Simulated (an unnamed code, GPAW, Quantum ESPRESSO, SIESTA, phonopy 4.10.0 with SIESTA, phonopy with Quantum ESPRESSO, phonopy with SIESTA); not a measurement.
# CsHPbBr2 (P4/mmm): frozen phonons in the unit cell, part 2 of 2

Is this structure of CsHPbBr2 (P4/mmm) stable at the zone centre, and do the programs agree?

Quantum ESPRESSO 7.5; DFT LDA, scalar-relativistic, plane waves, JTH PAW pseudopotentials (first level; the others are named where they enter).

So far. Step 5 (Force constants by phonopy, Quantum ESPRESSO LDA (own …): The lowest optical mode at Γ is imaginary, 1020i cm⁻¹. Step 7 (Forces on displaced atoms, SIESTA LDA DZP): The largest force components lie between 0.016 and 0.056 eV/Å.

The structure was built from a prototype and need not be the compound's stable phase.

## (8) Force constants by phonopy, SIESTA LDA DZP

Level of this step: DFT LDA, numerical atomic orbitals (DZP), PseudoDojo norm-conserving pseudopotentials converted to PSML (phonopy 4.10.0 with SIESTA).

Input file phonons.py:

```python
import numpy as np
import phonopy

ph = phonopy.load('phonopy_disp.yaml', produce_fc=False, is_nac=False)
f = np.load('forces.npy')
ph.forces = f - f.mean(axis=1, keepdims=True)
ph.produce_force_constants()
ph.symmetrize_force_constants()
ph.run_qpoints([[0, 0, 0]])
print('THz', np.round(ph.qpoints.frequencies[0], 3))
ph.set_irreps([0, 0, 0], degeneracy_tolerance=0.05)
ph.show_irreps()
```

Started as:

```
> python phonons.py
```

The program printed:

```text
THz [-21.957 -18.01  -18.01   -0.      0.      0.      0.709   0.709   0.994
   1.482   2.11    2.279   2.279   3.798   3.798]

-------------------------------
  Irreducible representations
-------------------------------
q-point: [0. 0. 0.]
Point group: 4/mmm
Point group at q-point: 4/mmm

Original rotation matrices:

     1         2         3         4         5         6
 --------  --------  --------  --------  --------  --------
  1  0  0  -1  0  0   0 -1  0   0  1  0  -1  0  0   1  0  0
  0  1  0   0 -1  0   1  0  0  -1  0  0   0 -1  0   0  1  0
  0  0  1   0  0 -1   0  0  1   0  0 -1   0  0  1   0  0 -1

     7         8         9        10        11        12
 --------  --------  --------  --------  --------  --------
  0  1  0   0 -1  0   1  0  0  -1  0  0   0 -1  0   0  1  0
 -1  0  0   1  0  0   0 -1  0   0  1  0  -1  0  0   1  0  0
  0  0  1   0  0 -1   0  0 -1   0  0  1   0  0 -1   0  0  1

    13        14        15        16
 --------  --------  --------  --------
 -1  0  0   1  0  0   0  1  0   0 -1  0
  0  1  0   0 -1  0   1  0  0  -1  0  0
  0  0 -1   0  0  1   0  0 -1   0  0  1

Transformation matrix:

 1.000  0.000  0.000
 0.000  1.000  0.000
 0.000  0.000  1.000

Rotation matrices after transformation matrix:

     E         i        C4        S4        C2        sgh
 --------  --------  --------  --------  --------  --------
  1  0  0  -1  0  0   0 -1  0   0  1  0  -1  0  0   1  0  0
  0  1  0   0 -1  0   1  0  0  -1  0  0   0 -1  0   0  1  0
  0  0  1   0  0 -1   0  0  1   0  0 -1   0  0  1   0  0 -1

    C4        S4        C2'       sgv      C2''       sgd
 --------  --------  --------  --------  --------  --------
  0  1  0   0 -1  0   1  0  0  -1  0  0   0 -1  0   0  1  0
 -1  0  0   1  0  0   0 -1  0   0  1  0  -1  0  0   1  0  0
  0  0  1   0  0 -1   0  0 -1   0  0  1   0  0 -1   0  0  1

    C2'       sgv      C2''       sgd
 --------  --------  --------  --------
 -1  0  0   1  0  0   0  1  0   0 -1  0
  0  1  0   0 -1  0   1  0  0  -1  0  0
  0  0 -1   0  0  1   0  0 -1   0  0  1

Character table:

  1 ( -21.957): A2u
    ( 1,   0.0) ( 1, 180.0) ( 1,   0.0) ( 1, 180.0) ( 1,   0.0) ( 1, 180.0)
    ( 1,   0.0) ( 1, 180.0) ( 1, 180.0) ( 1,   0.0) ( 1, 180.0) ( 1,   0.0)
    ( 1, 180.0) ( 1,   0.0) ( 1, 180.0) ( 1,   0.0)

  2 ( -18.010): Eu
    ( 2,   0.0) ( 2, 180.0) ( 0,   0.0) ( 0,   0.0) ( 2, 180.0) ( 2,   0.0)
    ( 0,   0.0) ( 0,   0.0) ( 0,   0.0) ( 0,   0.0) ( 0,   0.0) ( 0,   0.0)
    ( 0,   0.0) ( 0,   0.0) ( 0,   0.0) ( 0,   0.0)

  4 (  -0.000): Not found. Try adjusting tolerance value in IRREPS.
    ( 3,   0.0) ( 3, 180.0) ( 1,   0.0) ( 1, 180.0) ( 1, 180.0) ( 1,   0.0)
    ( 1,   0.0) ( 1, 180.0) ( 1, 180.0) ( 1,   0.0) ( 1, 180.0) ( 1,   0.0)
    ( 1, 180.0) ( 1,   0.0) ( 1, 180.0) ( 1,   0.0)

  7 (   0.709): Eu
    ( 2,   0.0) ( 2, 180.0) ( 0,   0.0) ( 0,   0.0) ( 2, 180.0) ( 2,   0.0)
    ( 0,   0.0) ( 0,   0.0) ( 0,   0.0) ( 0,   0.0) ( 0,   0.0) ( 0,   0.0)
    ( 0,   0.0) ( 0,   0.0) ( 0,   0.0) ( 0,   0.0)

  9 (   0.994): A2u
    ( 1,   0.0) ( 1, 180.0) ( 1,   0.0) ( 1, 180.0) ( 1,   0.0) ( 1, 180.0)
    ( 1,   0.0) ( 1, 180.0) ( 1, 180.0) ( 1,   0.0) ( 1, 180.0) ( 1,   0.0)
    ( 1, 180.0) ( 1,   0.0) ( 1, 180.0) ( 1,   0.0)

 10 (   1.482): B2u
    ( 1,   0.0) ( 1, 180.0) ( 1, 180.0) ( 1,   0.0) ( 1,   0.0) ( 1, 180.0)
    ( 1, 180.0) ( 1,   0.0) ( 1, 180.0) ( 1,   0.0) ( 1,   0.0) ( 1, 180.0)
    ( 1, 180.0) ( 1,   0.0) ( 1,   0.0) ( 1, 180.0)

 11 (   2.110): A2u
    ( 1,   0.0) ( 1, 180.0) ( 1,   0.0) ( 1, 180.0) ( 1,   0.0) ( 1, 180.0)
    ( 1,   0.0) ( 1, 180.0) ( 1, 180.0) ( 1,   0.0) ( 1, 180.0) ( 1,   0.0)
    ( 1, 180.0) ( 1,   0.0) ( 1, 180.0) ( 1,   0.0)

 12 (   2.279): Eu
    ( 2,   0.0) ( 2, 180.0) ( 0,   0.0) ( 0,   0.0) ( 2, 180.0) ( 2,   0.0)
    ( 0,   0.0) ( 0,   0.0) ( 0,   0.0) ( 0,   0.0) ( 0,   0.0) ( 0,   0.0)
    ( 0,   0.0) ( 0,   0.0) ( 0,   0.0) ( 0,   0.0)

 14 (   3.798): Eu
    ( 2,   0.0) ( 2, 180.0) ( 0,   0.0) ( 0,   0.0) ( 2, 180.0) ( 2,   0.0)
    ( 0,   0.0) ( 0,   0.0) ( 0,   0.0) ( 0,   0.0) ( 0,   0.0) ( 0,   0.0)
    ( 0,   0.0) ( 0,   0.0) ( 0,   0.0) ( 0,   0.0)
```

Worked out from the results:

| Quantity | Value |
| --- | --- |
| highest optical zone-centre mode (no LO-TO term) | 126.7 cm⁻¹ |
| lowest optical zone-centre mode | -732.4 cm⁻¹ |

No LO-TO term; unit eigenvectors of the mass-weighted matrix. Modes at Γ, with each element's share of the kinetic energy (negative means imaginary):

| mode | frequency (cm⁻¹) | Cs % | Pb % | Br % | H % |
| --- | --- | --- | --- | --- | --- |
| 1 | -732.4 | 0 | 1 | 0 | 99 |
| 2 | -600.7 | 0 | 0 | 0 | 100 |
| 3 | -600.7 | 0 | 0 | 0 | 100 |
| 4 | 0.0 | 27 | 41 | 32 | 0 |
| 5 | 0.0 | 27 | 41 | 32 | 0 |
| 6 | 0.0 | 27 | 41 | 32 | 0 |
| 7 | 23.7 | 43 | 31 | 26 | 0 |
| 8 | 23.7 | 43 | 31 | 26 | 0 |
| 9 | 33.1 | 23 | 58 | 18 | 0 |
| 10 | 49.4 | 0 | 0 | 100 | 0 |
| 11 | 70.4 | 50 | 0 | 50 | 0 |
| 12 | 76.0 | 31 | 1 | 69 | 0 |
| 13 | 76.0 | 31 | 1 | 69 | 0 |
| 14 | 126.7 | 0 | 27 | 73 | 0 |
| 15 | 126.7 | 0 | 27 | 73 | 0 |

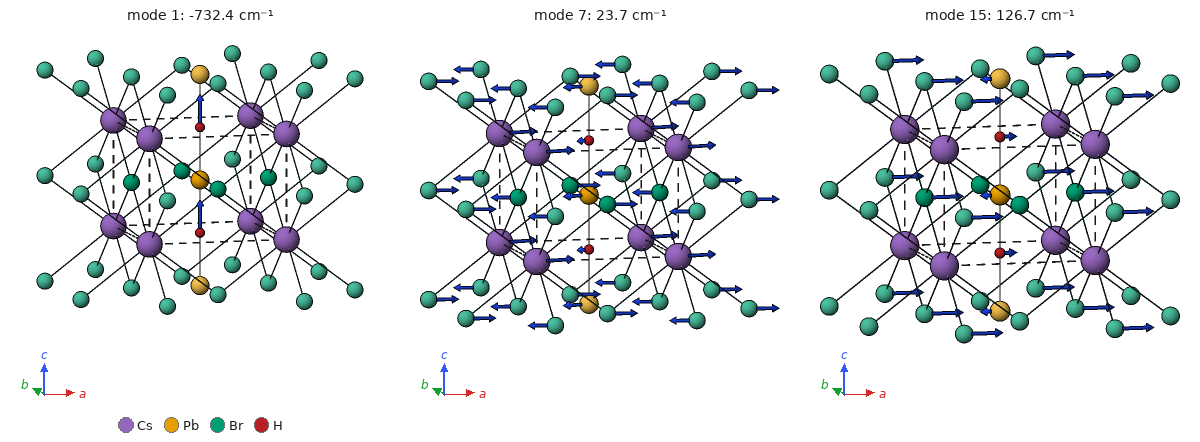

Displacement patterns of modes 1, 7 and 15 at Γ; arrows are exaggerated. Some periodic images of atoms are drawn too.

The highest optical mode goes from 112 cm⁻¹ in the first level to 127 cm⁻¹ in the same cell.

## (9) The two compared: Quantum ESPRESSO LDA JTH PAW 40 (own cell) and SIESTA LDA DZP

Modes are matched by rank at each shared wavevector, so modes of unlike symmetry can be paired where their order differs.

Worked out from the results:

```yaml
root_mean_square_difference: 185.7 cm⁻¹
largest_difference: 419.4 cm⁻¹
```

Mode numbers are those of the first run; the acoustic modes at Γ are left out. Frequencies side by side, by row:

| q (reciprocal lattice) | mode | Quantum ESPRESSO LDA JTH PAW 40 (own cell) (cm⁻¹) | SIESTA LDA DZP (cm⁻¹) |
| --- | --- | --- | --- |
| 0 0 0 | 1 | -1020 | -732.4 |
| 0 0 0 | 2 | -1020 | -600.7 |
| 0 0 0 | 3 | -993.6 | -600.7 |
| 0 0 0 | 7 | 29.83 | 23.66 |
| 0 0 0 | 8 | 29.83 | 23.66 |
| 0 0 0 | 9 | 38.74 | 33.14 |
| 0 0 0 | 10 | 48.65 | 49.44 |
| 0 0 0 | 11 | 65.37 | 70.4 |
| 0 0 0 | 12 | 67.76 | 76.04 |
| 0 0 0 | 13 | 67.76 | 76.04 |
| 0 0 0 | 14 | 111.7 | 126.7 |
| 0 0 0 | 15 | 111.7 | 126.7 |

The largest difference on the solved modes is 419.4 cm⁻¹, 41 % of the first level's largest frequency in size, between 1020i and 601i cm⁻¹ as paired by rank.

## (10) The ladder

Results are set side by side.

Optical modes at the zone centre, no LO-TO term. Levels:

| level | volume (Å³/atom) | highest (cm⁻¹) | median (cm⁻¹) | lowest optical (cm⁻¹) | imaginary modes |
| --- | --- | --- | --- | --- | --- |
| Quantum ESPRESSO LDA JTH PAW 40 (own cell) | 30.5 | 111.7 | 43.7 | -1020 | 3 |
| SIESTA LDA DZP | 30.5 | 126.7 | 41.3 | -732.4 | 3 |

The highest mode spans 111.7 to 126.7 cm⁻¹ over the rows.

## (11) What came out

```
space group after relaxation                                                : P4/mmm
highest and lowest optical mode, Quantum ESPRESSO LDA JTH PAW 40 (own cell) : 112 and -1020 cm⁻¹
highest and lowest optical mode, SIESTA LDA DZP                             : 127 and -732 cm⁻¹
highest optical zone-centre mode (no LO-TO term) (first level)              : 111.7 cm⁻¹
```

With Quantum ESPRESSO LDA the optical modes of CsHPbBr2 at the zone centre run from 1020i to 112 cm⁻¹, so the structure is a saddle point at this level. Without the LO-TO term the highest polar mode is the transverse one. In the first level's cell, SIESTA LDA DZP misses Quantum ESPRESSO LDA JTH PAW 40 by 18 % of its largest frequency in size (root mean square). Imaginary modes count as negative numbers here; near zero a small change of the force constants moves a frequency far, so these shares overstate differences in soft modes and another measure could rank the levels otherwise. Where modes are paired by rank, a crossing of modes can hide larger changes than these shares show. No phonons were obtained from GPAW LDA dzp. Every level has imaginary modes at the zone centre, so this structure is a saddle point. No LO-TO term was added to the displaced-cell results, so polar modes near Γ lack their splitting. These are harmonic frequencies at zero temperature: anharmonic shifts and linewidths and thermal expansion are left out. Spin-orbit coupling is left out, which can matter for the heavy elements here. The unnamed code's run uses PAW files made for PBE under another functional. The structure is a hypothetical one, built on a prototype.

Wall times in the study that this comes from, which may hold more runs than are used here (LDA, CsHPbBr2, 5 atoms), all on 4 threads of Arm Neoverse V1, shared host:

| program | run | k-mesh | cutoff | basis | supercell | wall time |
| --- | --- | --- | --- | --- | --- | --- |
| unnamed code | SCF | 4×4×4 | 420 eV | – | – | 1.7 s |

[Host names and launcher messages were left out of these logs when they were recorded.]

[Logs are printed without paths, hosts, clocks, repeated set-up lines and the standing remarks that a program may print on its own settings, such as how far it seeks lower states.]

[Hosts, paths, dates, database ids (printed as entryN), source tags and the programs' standing remarks are cut or masked in the printed files.]
